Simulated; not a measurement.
# AlGa2N2: single-point calculation

AlGa2N2 (P4/mmm, 5 atoms in the cell), computed with DFT, PBE, plane waves, PAW, no spin polarisation.

The structure was made by a generator, so it may or may not be a known phase. The run did not end well. Figures and captions count atoms from 1; the log counts them from 0 in places.

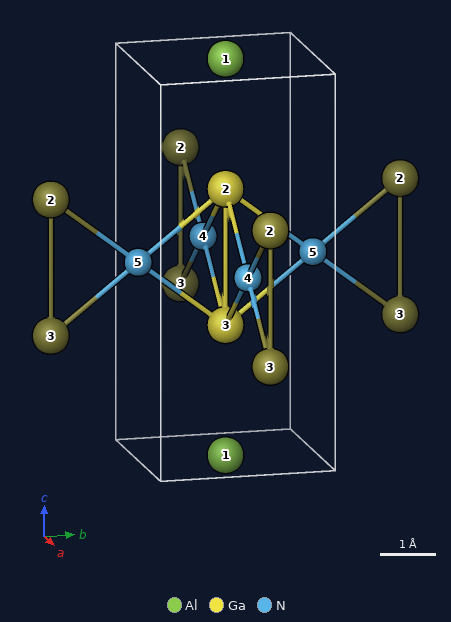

**Figure 1.** The structure (ball-and-stick view of the cell of the calculation, seen slightly off an axis; neighbours outside the cell are drawn fainter; atoms are numbered from 1 in the order of the input). An atom can appear more than once, as a periodic image.

Input file
```yaml
crystal:
  lattice:
    - [3.3245176136, 0.0, 0.0]
    - [0.0, 3.3245176136, 0.0]
    - [0.0, 0.0, 7.5266122578]
  atoms:
    - { symbol: Al, position: [0.5, 0.5, 0.0] }
    - { symbol: Ga, position: [0.5, 0.5, 0.6717823306] }
    - { symbol: Ga, position: [0.5, 0.5, 0.3282176694] }
    - { symbol: "N", position: [0.0, 0.5, 0.5] }
    - { symbol: "N", position: [0.5, 0.0, 0.5] }
basis:
  ecutwfc: 420
kpoints:
  mp_grid: { grid: [12, 12, 6] }
hamiltonian:
  xc: pbe
scf:
  occupations: { method: gaussian, width: 0.1 }
  max_iter: 3
output:
  forces: true
  eigenvalues: true
  stress: true
```

Run as:
```bash
dft run input.yaml --threads 1 --pin off --max-ram 2560MiB --backend cpu --events-out ev --progress --plain --runs-dir out
```

Output
```
Engine: dft, x86_64-unknown-linux-gnu
Pseudopotentials: kind: paw
Pseudopotential: Al, paw, valence charge 3, recommended cutoff 420 eV (normal), Al.paw
Pseudopotential: Ga, paw, valence charge 13, recommended cutoff 420 eV (normal), Ga.paw
Pseudopotential: N, paw, valence charge 5, recommended cutoff 420 eV (normal), N.paw
Functional definition: PBE
  parameter kappa = 0.804
  parameter beta = 0.06672455060314922
  exchange = pbe_x(kappa = kappa, mu = beta*pi^2/3)
  correlation = pbe_c(beta = beta)
Crystal: 5 atoms, lattice volume = 83.187 Å³
Basis set: ecut = 420 eV, 1641 PW (Γ), exchange–correlation on 48×48×108 points (8 copies of the dense FFT grid, shifted against one another)
Bands: 25, of which v1, the nominal top of the filled ones, is band 20 counted from 1 (19 counted from 0)
Symmetry: 16 space group operations
Space group: P4/mmm (ITA 123), of the structure as read, at distance tolerance 4.4e-5 Å
k-points: 112 of 864
Non-local potential: Al, projectors of the file, l = 0: 2, l = 1: 2, l = 2: 1
Non-local potential: Ga, projectors of the file, l = 0: 2, l = 1: 2, l = 2: 3, l = 3: 1
Non-local potential: N, projectors of the file, l = 0: 2, l = 1: 2, l = 2: 1
PAW form: soft (Blöchl's): semilocal exchange-correlation on the pseudo side does not see the compensation charge
PAW one-centre angular grid: Al, 110 points (default); XC on 64 Gauss nodes
PAW one-centre angular grid: Ga, 590 points (default); XC on 64 Gauss nodes
PAW one-centre angular grid: N, 110 points (default); XC on 64 Gauss nodes
Initial density: superposition of atomic densities (neutral atoms: chi_scale 0, normalization atom), corrected by the library's trained network
Initial wavefunctions: pseudopotential atomic-orbital guess
Functional: x = pbe(κ = 0.804, μ = 0.2195149727645171), c = pbe(β = 0.06672455060314922)
SCF iter   1: F=—  HF=-8866.651438 eV  |F-HF|=—  |Δ(HF+E_count)|=         —  Δρ=6.06e-3  dr2=1.94e-2  ethr=1.77e-3  ⟨swp⟩=4.1  Hψ=26463  notcnv=0
preconditioner: auto → LDOS  [metal: Δε(μ)=0.030 eV  Ē_g=13.401 eV  σ=0.100 eV  W_gap=0.17  n_scr=16 (ndim 8)  ℏωp=25.4 eV  f_vac=0.012  D(μ)=2.32/eV (n_scr^D=16)  β→1.0]
SCF iter   2: F=—  HF=-8866.648753 eV  |F-HF|=—  |Δ(HF+E_count)|=   2.69e-3  Δρ=2.47e-3  dr2=1.54e-2  ethr=4.96e-5  ⟨swp⟩=4.0  Hψ=16586  notcnv=0
SCF iter   3: F=—  HF=-8866.647789 eV  |F-HF|=—  |Δ(HF+E_count)|=   9.64e-4  Δρ=4.38e-4  dr2=5.68e-4  ethr=3.95e-5  ⟨swp⟩=3.1  Hψ=14785  notcnv=0
Error: did not converge after 3 iterations: dr2 = 5.68e-4 (threshold 1.00e-7), under the density mixer `msr1`, which `scf.mixing.algorithm: auto` chose by the deck's other keys (type `scf.mixing.algorithm: msr1` to keep it); raise `scf.max_iter`, which need not help a stalled SCF, or adjust the mixing (`scf.mixing`) or, under a smearing, its width (`scf.occupations.width`, in either direction: another width is another result); this SCF holds its density and magnetisation to the symmetry operations that it keeps, and cannot end on a state that breaks one of them: if the state sought breaks one, re-run with `crystal.symmetry.detect: false`, without `crystal.symmetry.time_reversal: true`, on a non-collinear deck whose state breaks time reversal, with `crystal.symmetry.time_reversal: false` beside it (there exact exchange or a DFT+U term alone can polarise the run; a magnetic state wants starting moments), where the deck allows it (that run may end on another state, and need not converge either); this run sums exchange and correlation on more points than the dense box has (`basis.xc_grid`), where a deck that converges on the dense box may not converge: try another level (where the key is left out runs that use forces, runs that use the stress, dielectric runs by a finite field, finite-displacement phonons, runs of phonons.displacement_patterns under a GGA or a meta-GGA, phonons by method: dfpt, dielectric runs by the response, runs on support functions, runs on PAW files under a meta-GGA or a hybrid on one, runs at kind: all_electron or under a hybrid on a GGA, runs under a text's formulas of a gradient, and runs on PAW files that evaluate rPW86 or Becke's exchange or LYP's correlation can take a finer level, which can go by the root key accuracy; a number is taken as typed), or, where it is served, `1`, the dense box, on which forces and the stress change with where the atoms sit on the grid; a lower level also moves a field's Born charges, by the response (dielectric, § Limitations, in the input reference) or by a finite field; under a meta-GGA, try another mixer (`scf.mixing.algorithm: anderson` or `broyden`); mind that the stability of the state on which such a run converges can go unchecked at the default of `scf.lower_state_search`; see `basis.xc_grid`, Limitations — the other mixer that `auto` picks from is left to try (`scf.mixing.algorithm: broyden`); it can need more iterations, either can converge an SCF that the other leaves open, and the two can end on different states; the input reference at `scf.mixing.algorithm` says more, and from which start to try it
```

What the run reported

- outcome: not converged
- space group (tolerance 0.01 Å): P4/mmm (123)
- hardware: 1 thread of Intel Xeon @ 2.50GHz (Skylake/Cascade Lake), 189 GiB of memory available, shared host
- wall time: 17 s
- peak memory: 0.45 GiB

Diagnosis

A setting was made wrong on purpose: too few SCF iterations. The cap is below what the field needs. The run did not converge: “did not converge after 3 iterations: dr2 = 5.68e-4 (threshold 1.00e-7), under the density mixer `msr1`, which `scf.mixing.algorithm: auto` chose by the deck's other keys (type `scf.mixing.algorithm: msr1` to keep it) …” Its last values are not results.
